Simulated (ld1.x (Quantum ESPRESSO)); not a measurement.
# La: an input that ld1.x accepts and what odd changes do to it

Aim: generate and test a potential, then make single odd or senseless changes to its input and see how the program answers each.

Method: ld1.x (Quantum ESPRESSO) 7.5, PBEsol, scalar-relativistic.

10 further runs of the same task are left out: 5 that didn't finish, 5 set aside as unsound or not needed.

## (1) Settings

Typed settings, in words:

| Item | Value |
| --- | --- |
| element | lanthanum (La, Z = 57) |
| type | norm-conserving Troullier–Martins (Kleinman–Bylander form) |
| frozen core | [Kr] 4d10 |
| valence charge | 11 |
| reference configuration | 4f0 5s2 5p6 5d1 6s2 6p0 |
| partial waves | 5p (bound): rc 2.95 bohr; 5d (bound): rc 2.45 bohr; 4f (bound, empty): rc 1.70 bohr; 5s (bound): rc 1.55 bohr |
| occupied shells without a wave | 6s |
| local potential | the s channel |
| core correction | a·sin(br)/r model core inside 1.50 bohr |

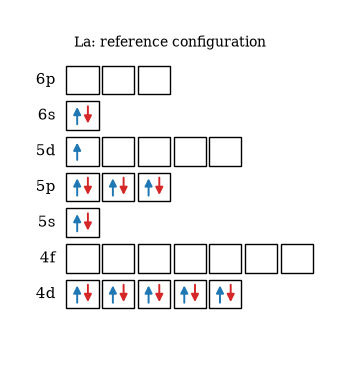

The outer shells as boxes. The arrows follow Hund's rule for the drawing; the calculation itself is spin-unpolarised.

An earlier all-electron run gives the scale for the radii.

All-electron outer shells of the reference configuration (PBEsol, scalar-relativistic, ld1.x):

```json
{"shell": "4p", "level (eV)": "-199.76", "outermost node (bohr)": "0.34", "outermost maximum (bohr)": "0.63"}
{"shell": "4d", "level (eV)": "-103.77", "outermost node (bohr)": "0.32", "outermost maximum (bohr)": "0.68"}
{"shell": "5s", "level (eV)": "-38.95", "outermost node (bohr)": "0.77", "outermost maximum (bohr)": "1.41"}
{"shell": "5p", "level (eV)": "-22.40", "outermost node (bohr)": "0.83", "outermost maximum (bohr)": "1.58"}
{"shell": "4f", "level (eV)": "-4.39", "outermost node (bohr)": "–", "outermost maximum (bohr)": "0.75"}
{"shell": "6s", "level (eV)": "-3.70", "outermost node (bohr)": "1.86", "outermost maximum (bohr)": "3.79"}
{"shell": "5d", "level (eV)": "-3.10", "outermost node (bohr)": "0.95", "outermost maximum (bohr)": "2.21"}
{"shell": "6p", "level (eV)": "-1.34", "outermost node (bohr)": "2.21", "outermost maximum (bohr)": "4.93"}
```

## (2) The unchanged input

La.in

```
 &input
   title='La', zed=57., rel=1, dft='PBESOL', iswitch=3,
   config='[Xe] 4f0 5d1 6s2 6p0',
   nld=4, rlderiv=3.20, eminld=-5.0, emaxld=5.0, deld=0.02
 /
 &inputp
   pseudotype=2, tm=.true., lloc=0,
   nlcc=.true., rcore=1.50,
   file_pseudopw='La.UPF', file_wfcaegen='ae.wfc', file_wfcncgen='nc.wfc', file_beta='beta', file_chi='chi'
 /
4
5P  2  1   6.00   0.00  2.95  2.95  0.0
5D  3  2   1.00   0.00  2.45  2.45  0.0
4F  4  3   0.00   0.00  1.70  1.70  0.0
5S  1  0   2.00   0.00  1.55  1.55  0.0
 &test
   configts(1)='4f0 5s2 5p6 5d1 6s2 6p0'
 /
```

Launch:

```sh
ld1.x < La.in > La.out
```

What the program wrote to La.out (without the banner and most projector matrices):

```text
     Program LD1 v.7.5
     --------------------------- All-electron run ----------------------------

     La
     scalar relativistic calculation

     atomic number is 57.00
     dft =PBESOL   lsd =0 sic =0 latt =0  beta=0.20 tr2=1.0E-14
     Exchange-correlation= PBESOL
                           (   1   4  10   8   0   0   0)
     mesh =1253 r(mesh) = 100.17801 a.u. xmin = -7.00 dx = 0.01250
     1 Ry =  13.60569312 eV, c = 137.03599908

     n l     nl                  e(Ry)          e(Ha)          e(eV)
     1 0     1S 1( 2.00)     -2846.9423     -1423.4712    -38734.6234
     2 0     2S 1( 2.00)      -453.2279      -226.6139     -6166.4793
     2 1     2P 1( 6.00)      -406.2622      -203.1311     -5527.4788
     3 0     3S 1( 2.00)       -96.9247       -48.4623     -1318.7272
     3 1     3P 1( 6.00)       -81.9297       -40.9648     -1114.7100
     4 0     4S 1( 2.00)       -19.5594        -9.7797      -266.1198
     4 1     4P 1( 6.00)       -14.6824        -7.3412      -199.7636
     3 2     3D 1(10.00)       -60.3741       -30.1871      -821.4321
     5 0     5S 1( 2.00)        -2.8626        -1.4313       -38.9478
     5 1     5P 1( 6.00)        -1.6463        -0.8232       -22.3991
     4 2     4D 1(10.00)        -7.6270        -3.8135      -103.7703
     4 3     4F 1( 0.00)        -0.3226        -0.1613        -4.3886
     5 2     5D 1( 1.00)        -0.2280        -0.1140        -3.1025
     6 0     6S 1( 2.00)        -0.2723        -0.1362        -3.7049
     6 1     6P 1( 0.00)        -0.0984        -0.0492        -1.3385

     final scf error:  5.7E-15 reached in  24 iterations

     Etot =  -16980.012292 Ry,   -8490.006146 Ha, -231024.836475 eV

     Ekin =   17960.356227 Ry,    8980.178114 Ha,  244363.095209 eV
     Encl =  -41099.905575 Ry,  -20549.952787 Ha, -559192.702637 eV
     Eh   =    6559.110629 Ry,    3279.555315 Ha,   89241.246379 eV
     Exc  =    -399.573574 Ry,    -199.786787 Ha,   -5436.475427 eV

     normalization and overlap integrals

     s(1S/1S) =  1.000000  <r> =   0.0251  <r2> =    0.0009  r(max) =   0.0161
     s(2S/2S) =  1.000000  <r> =   0.1075  <r2> =    0.0136  r(max) =   0.0914
     s(2P/2P) =  1.000000  <r> =   0.0943  <r2> =    0.0108  r(max) =   0.0729
     s(3S/3S) =  1.000000  <r> =   0.2853  <r2> =    0.0930  r(max) =   0.2610
     s(3P/3P) =  1.000000  <r> =   0.2833  <r2> =    0.0930  r(max) =   0.2546
     s(4S/4S) =  1.000000  <r> =   0.6544  <r2> =    0.4830  r(max) =   0.6108
     s(4P/4P) =  1.000000  <r> =   0.6933  <r2> =    0.5464  r(max) =   0.6341
     s(3D/3D) =  1.000000  <r> =   0.2600  <r2> =    0.0798  r(max) =   0.2111
     s(5S/5S) =  1.000000  <r> =   1.5559  <r2> =    2.7192  r(max) =   1.4112
     s(5P/5P) =  1.000000  <r> =   1.8038  <r2> =    3.6879  r(max) =   1.5792
     s(4D/4D) =  1.000000  <r> =   0.7679  <r2> =    0.6838  r(max) =   0.6750
     s(4F/4F) =  1.000000  <r> =   1.1800  <r2> =    1.8728  r(max) =   0.7460
     s(5D/5D) =  1.000000  <r> =   2.9998  <r2> =   10.8431  r(max) =   2.2132
     s(6S/6S) =  1.000000  <r> =   4.3979  <r2> =   21.8586  r(max) =   3.7884
     s(6P/6P) =  1.000000  <r> =   5.9146  <r2> =   40.0652  r(max) =   4.9256

     ------------------------ End of All-electron run ------------------------

     --------------------- Generating NC pseudopotential ---------------------

      Generating local pot.: lloc=0, matching radius rcloc =   1.5500

      Computing core charge for nlcc:

       r > 1.50 : true rho core
       r < 1.50 : rho core = a sin(br)/r    a=   2.49  b=   1.87

      Integrated core pseudo-charge :   4.27

      Wfc   5P  rcut= 2.950  Using Troullier-Martins method

      Wfc   5D  rcut= 2.477  Using Troullier-Martins method

      Wfc   4F  rcut= 1.702  Using Troullier-Martins method

     ------------------- End of pseudopotential generation -------------------

     [... the all-electron block is printed once more ...]


     Computing logarithmic derivative in   3.20022
     Computing logarithmic derivative in   3.20022
     Computing the partial wave expansion
       no projector for channel:   0
     R is outside the sphere for l=    1 j= 0.00
     R is outside the sphere for l=    2 j= 0.00
     R is outside the sphere for l=    3 j= 0.00

     ---------------------- Testing the pseudopotential ----------------------

     La
     scalar relativistic calculation

     atomic number is 57.00   valence charge is 11.00
     dft =PBESOL   lsd =0 sic =0 latt =0  beta=0.20 tr2=1.0E-14
     mesh =1253 r(mesh) = 100.17801 xmin = -7.00 dx = 0.01250

     n l     nl             e AE (Ry)        e PS (Ry)    De AE-PS (Ry)
     4 3     4F   1( 0.00)       -0.32255       -0.32255       -0.00000
     1 0     5S   1( 2.00)       -2.86261       -2.86264        0.00003
     2 1     5P   1( 6.00)       -1.64630       -1.64630        0.00000
     3 2     5D   1( 1.00)       -0.22803       -0.22803       -0.00000
     2 0     6S   1( 2.00)       -0.27231       -0.27553        0.00322
     3 1     6P   1( 0.00)       -0.09838       -0.10072        0.00234

     eps = 5.2E-15  iter = 14

     Etot =  -16980.012292 Ry,   -8490.006146 Ha, -231024.836475 eV
     Etotps =   -66.663978 Ry,     -33.331989 Ha,    -907.009624 eV

     Ekin =      15.510696 Ry,       7.755348 Ha,     211.033773 eV
     Encl =    -119.845534 Ry,     -59.922767 Ha,   -1630.581559 eV
     Ehrt =      49.530019 Ry,      24.765009 Ha,     673.890232 eV
     Ecxc =     -12.192528 Ry,      -6.096264 Ha,    -165.887788 eV
     (Ecc =      -2.624452 Ry,      -1.312226 Ha,     -35.707495 eV)
     Epseu=       0.333369 Ry,       0.166685 Ha,       4.535718 eV

     ---------------------- End of pseudopotential test ----------------------
```

Wall time 2.4 s (1 thread, shared host). (Generation and the later configuration tests together.)

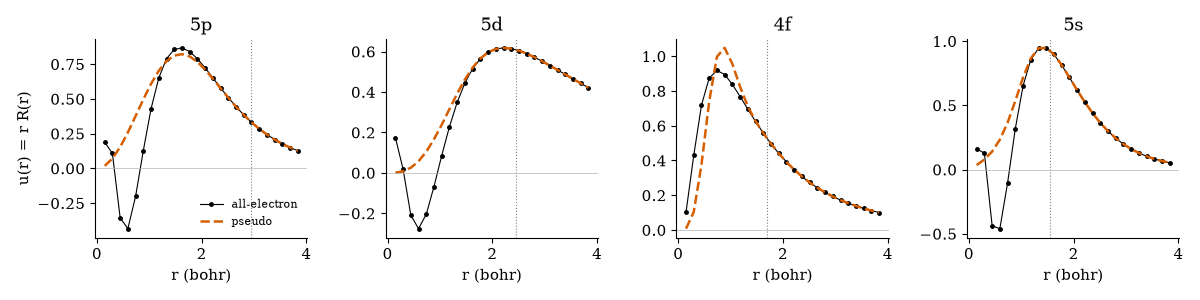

All-electron and pseudo partial waves (5p, 5d, 4f, 5s), with the matching radii dotted. The curves join 26 sampled radii, too few to resolve the innermost nodes.

## (3) Transferability test

La.test.in

```
 &input
   title='La', zed=57., rel=1, dft='PBESOL', iswitch=2,
   config='[Xe] 4f0 5d1 6s2 6p0'
 /
 &test
   file_pseudo='La.UPF', nconf=8,
   configts(1)='4f0 5s2 5p6 5d1 6s2 6p0',
   configts(2)='4f0 5s2 5p6 5d1 6s1 6p0',
   configts(3)='4f0 5s2 5p6 5d1 6s0 6p0',
   configts(4)='4f0 5s2 5p6 5d0 6s0 6p0',
   configts(5)='4f0 5s2 5p6 5d1 6s1 6p1',
   configts(6)='4f0 5s1 5p6 5d1 6s2 6p0',
   configts(7)='4f1 5s2 5p6 5d1 6s0 6p0',
   configts(8)='4f0 5s2 5p6 5d1.5 6s1.5 6p0'
 /
```

Launch:

```sh
ld1.x < La.test.in > La.test.out
```

La.test.out, the pseudopotential blocks:

```text
     ---------------------- Testing the pseudopotential ----------------------

     La
     scalar relativistic calculation

     atomic number is 57.00   valence charge is 11.00
     dft =PBESOL   lsd =0 sic =0 latt =0  beta=0.20 tr2=1.0E-14
     mesh =1253 r(mesh) = 100.17801 xmin = -7.00 dx = 0.01250

     n l     nl             e AE (Ry)        e PS (Ry)    De AE-PS (Ry)
     4 3     4F   1( 0.00)       -0.32255       -0.32255       -0.00000
     1 0     5S   1( 2.00)       -2.86261       -2.86264        0.00003
     2 1     5P   1( 6.00)       -1.64630       -1.64630        0.00000
     3 2     5D   1( 1.00)       -0.22803       -0.22803       -0.00000
     2 0     6S   1( 2.00)       -0.27231       -0.27553        0.00322
     3 1     6P   1( 0.00)       -0.09838       -0.10072        0.00234

     eps = 4.6E-15  iter = 14

     Etot =  -16980.012292 Ry,   -8490.006146 Ha, -231024.836475 eV
     Etotps =   -66.663978 Ry,     -33.331989 Ha,    -907.009623 eV

     Ekin =      15.510696 Ry,       7.755348 Ha,     211.033775 eV
     Encl =    -119.845534 Ry,     -59.922767 Ha,   -1630.581559 eV
     Ehrt =      49.530018 Ry,      24.765009 Ha,     673.890232 eV
     Ecxc =     -12.192528 Ry,      -6.096264 Ha,    -165.887788 eV
     (Ecc =      -2.624452 Ry,      -1.312226 Ha,     -35.707495 eV)
     Epseu=       0.333369 Ry,       0.166685 Ha,       4.535718 eV

     ---------------------- End of pseudopotential test ----------------------

     ---------------------- Testing the pseudopotential ----------------------

     La
     [...]
     n l     nl             e AE (Ry)        e PS (Ry)    De AE-PS (Ry)
     4 3     4F   1( 0.00)       -0.75174       -0.76473        0.01299  !
     1 0     5S   1( 2.00)       -3.29167       -3.30340        0.01173  !
     2 1     5P   1( 6.00)       -2.07391       -2.08512        0.01120  !
     3 2     5D   1( 1.00)       -0.62685       -0.64060        0.01375  !
     2 0     6S   1( 1.00)       -0.61532       -0.64282        0.02750  !
     3 1     6P   1( 0.00)       -0.39569       -0.42615        0.03046  !

     eps = 2.0E-15  iter = 16

     Etot =  -16979.571367 Ry,   -8489.785684 Ha, -231018.837384 eV
     Etotps =   -66.208778 Ry,     -33.104389 Ha,    -900.816320 eV
     dEtot_ae =       0.440925 Ry
     dEtot_ps =       0.455199 Ry,   Delta E=      -0.014274 Ry

     [...]
     ---------------------- End of pseudopotential test ----------------------

     ---------------------- Testing the pseudopotential ----------------------

     La
     [...]
     n l     nl             e AE (Ry)        e PS (Ry)    De AE-PS (Ry)
     4 3     4F   1( 0.00)       -1.25042       -1.27416        0.02375  !
     1 0     5S   1( 2.00)       -3.78919       -3.80986        0.02067  !
     2 1     5P   1( 6.00)       -2.56689       -2.58735        0.02045  !
     3 2     5D   1( 1.00)       -1.07754       -1.10703        0.02949  !
     2 0     6S   1( 0.00)       -0.98395       -1.04821        0.06426  !
     3 1     6P   1( 0.00)       -0.71909       -0.79524        0.07615  !

     eps = 6.7E-15  iter = 16

     Etot =  -16978.774095 Ry,   -8489.387047 Ha, -231007.989938 eV
     Etotps =   -65.365671 Ry,     -32.682835 Ha,    -889.345256 eV
     dEtot_ae =       1.238198 Ry
     dEtot_ps =       1.298307 Ry,   Delta E=      -0.060109 Ry

     [...]
     ---------------------- End of pseudopotential test ----------------------

     ---------------------- Testing the pseudopotential ----------------------

     La
     [...]
     n l     nl             e AE (Ry)        e PS (Ry)    De AE-PS (Ry)
     4 3     4F   1( 0.00)       -2.01115       -2.01757        0.00642  !
     1 0     5S   1( 2.00)       -4.53587       -4.54704        0.01117  !
     2 1     5P   1( 6.00)       -3.29014       -3.30440        0.01426  !
     3 2     5D   1( 0.00)       -1.71322       -1.74092        0.02770  !
     2 0     6S   1( 0.00)       -1.48184       -1.56152        0.07968  !
     3 1     6P   1( 0.00)       -1.15491       -1.26098        0.10607  !

     eps = 3.4E-15  iter = 11

     Etot =  -16977.384399 Ry,   -8488.692199 Ha, -230989.082163 eV
     Etotps =   -63.947318 Ry,     -31.973659 Ha,    -870.047580 eV
     dEtot_ae =       2.627893 Ry
     dEtot_ps =       2.716660 Ry,   Delta E=      -0.088767 Ry

     [...]
     ---------------------- End of pseudopotential test ----------------------

     ---------------------- Testing the pseudopotential ----------------------

     La
     [...]
     n l     nl             e AE (Ry)        e PS (Ry)    De AE-PS (Ry)
     4 3     4F   1( 0.00)       -0.40402       -0.39767       -0.00635  !
     1 0     5S   1( 2.00)       -2.94459       -2.93820       -0.00639  !
     2 1     5P   1( 6.00)       -1.72682       -1.72068       -0.00614  !
     3 2     5D   1( 1.00)       -0.29190       -0.28883       -0.00307
     2 0     6S   1( 1.00)       -0.31663       -0.31874        0.00212
     3 1     6P   1( 1.00)       -0.13663       -0.13438       -0.00225

     eps = 1.9E-15  iter = 12

     Etot =  -16979.835328 Ry,   -8489.917664 Ha, -231022.428756 eV
     Etotps =   -66.484341 Ry,     -33.242171 Ha,    -904.565542 eV
     dEtot_ae =       0.176964 Ry
     dEtot_ps =       0.179637 Ry,   Delta E=      -0.002673 Ry

     [...]
     ---------------------- End of pseudopotential test ----------------------

     ---------------------- Testing the pseudopotential ----------------------

     La
     [...]
     n l     nl             e AE (Ry)        e PS (Ry)    De AE-PS (Ry)
     4 3     4F   1( 0.00)       -1.16041       -1.15197       -0.00844  !
     1 0     5S   1( 1.00)       -3.63477       -3.63393       -0.00084
     2 1     5P   1( 6.00)       -2.37592       -2.38173        0.00581  !
     3 2     5D   1( 1.00)       -0.82057       -0.82119        0.00062
     2 0     6S   1( 2.00)       -0.71587       -0.72839        0.01252  !
     3 1     6P   1( 0.00)       -0.46243       -0.48096        0.01853  !

     eps = 5.4E-15  iter = 10

     Etot =  -16976.774559 Ry,   -8488.387280 Ha, -230980.784868 eV
     Etotps =   -63.424892 Ry,     -31.712446 Ha,    -862.939621 eV
     dEtot_ae =       3.237733 Ry
     dEtot_ps =       3.239085 Ry,   Delta E=      -0.001352 Ry

     [...]
     ---------------------- End of pseudopotential test ----------------------

     ---------------------- Testing the pseudopotential ----------------------

     La
     [...]
     n l     nl             e AE (Ry)        e PS (Ry)    De AE-PS (Ry)
     4 3     4F   1( 1.00)       -0.26724       -0.30962        0.04238  !
     1 0     5S   1( 2.00)       -2.92137       -2.94840        0.02704  !
     2 1     5P   1( 6.00)       -1.76039       -1.77624        0.01585  !
     3 2     5D   1( 1.00)       -0.44740       -0.48296        0.03556  !
     2 0     6S   1( 0.00)       -0.50722       -0.19264       -0.31458  !
     3 1     6P   1( 0.00)       -0.31979       -0.36953        0.04973  !

     eps = 9.9E-15  iter = 11

     Etot =  -16979.505553 Ry,   -8489.752776 Ha, -231017.941928 eV
     Etotps =   -66.131717 Ry,     -33.065859 Ha,    -899.767852 eV
     dEtot_ae =       0.506740 Ry
     dEtot_ps =       0.532260 Ry,   Delta E=      -0.025520 Ry

     [...]
     ---------------------- End of pseudopotential test ----------------------

     ---------------------- Testing the pseudopotential ----------------------

     La
     [...]
     n l     nl             e AE (Ry)        e PS (Ry)    De AE-PS (Ry)
     4 3     4F   1( 0.00)       -0.26072       -0.26633        0.00561  !
     1 0     5S   1( 2.00)       -2.80146       -2.80486        0.00340
     2 1     5P   1( 6.00)       -1.58988       -1.59265        0.00277
     3 2     5D   1( 1.50)       -0.19145       -0.19363        0.00218
     2 0     6S   1( 1.50)       -0.25141       -0.25776        0.00635  !
     3 1     6P   1( 0.00)       -0.08668       -0.09132        0.00464

     eps = 7.4E-15  iter = 14

     Etot =  -16979.986222 Ry,   -8489.993111 Ha, -231024.481763 eV
     Etotps =   -66.635968 Ry,     -33.317984 Ha,    -906.628537 eV
     dEtot_ae =       0.026071 Ry
     dEtot_ps =       0.028009 Ry,   Delta E=      -0.001938 Ry

     [...]
     ---------------------- End of pseudopotential test ----------------------
```

Excitation and ionisation energies from 4f0 5s2 5p6 5d1 6s2 6p0, with the error of the potential.

```tsv
valence configuration	charge	ΔE all-electron (eV)	error AE − PS (meV)
4f0 5s2 5p6 5d1 6s1 6p0	+1	5.999	-194
4f0 5s2 5p6 5d1 6s0 6p0	+2	16.847	-818
4f0 5s2 5p6 5d0 6s0 6p0	+3	35.754	-1208
4f0 5s2 5p6 5d1 6s1 6p1	0	2.408	-36
4f0 5s1 5p6 5d1 6s2 6p0	+1	44.052	-18
4f1 5s2 5p6 5d1 6s0 6p0	+1	6.895	-347
4f0 5s2 5p6 5d1.5 6s1.5 6p0	0	0.355	-26
```

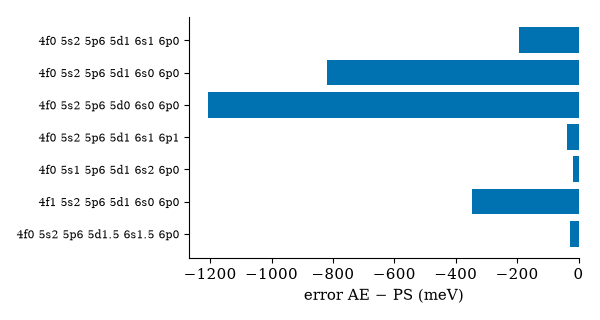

Error of the potential in each test configuration.

## (4) Scattering by logarithmic derivatives

Taken from the files of the generation run. The phase is arctan(r·u′/u) with u = r·R, unwrapped, with energies in Ry. A pole is an energy at which the radial function vanishes at the test radius. The pseudo phase is shifted by a multiple of π to meet the all-electron one at the reference energy. Levels narrower than the energy grid can be missing from the poles. The last column is the largest difference on the grid between −1 and +1 Ry.

| channel | radius (bohr) | reference (Ry) | poles AE | poles PS | window around the reference with phases within 0.05 rad (Ry) | largest difference near zero (rad) |
| --- | --- | --- | --- | --- | --- | --- |
| s | 3.20 | -2.86 | -2.80, 2.28 | -2.80, 2.16 | below -0.1 | 0.066 |
| p | 3.20 | -1.65 | -1.48, 3.38 | -1.48, 3.15 | below 0.4 | 0.208 |
| d | 3.20 | -0.23 | 0.45 | 0.45 | below 2.1 | 0.003 |
| f | 3.20 | -0.32 | -0.28, 2.86 | -0.28, 3.08 | below 0.9 | 0.058 |

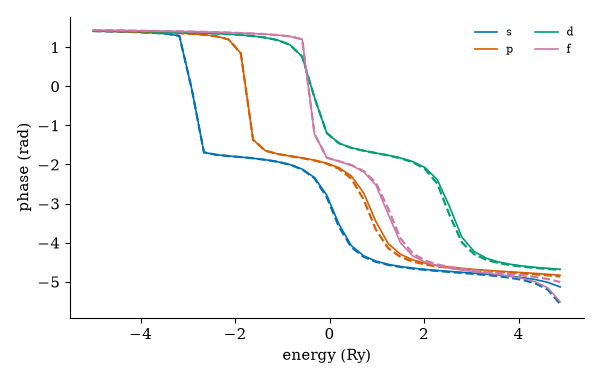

Phases by channel: all-electron solid, pseudo dashed.

(Part 1 of 2 ends here.)
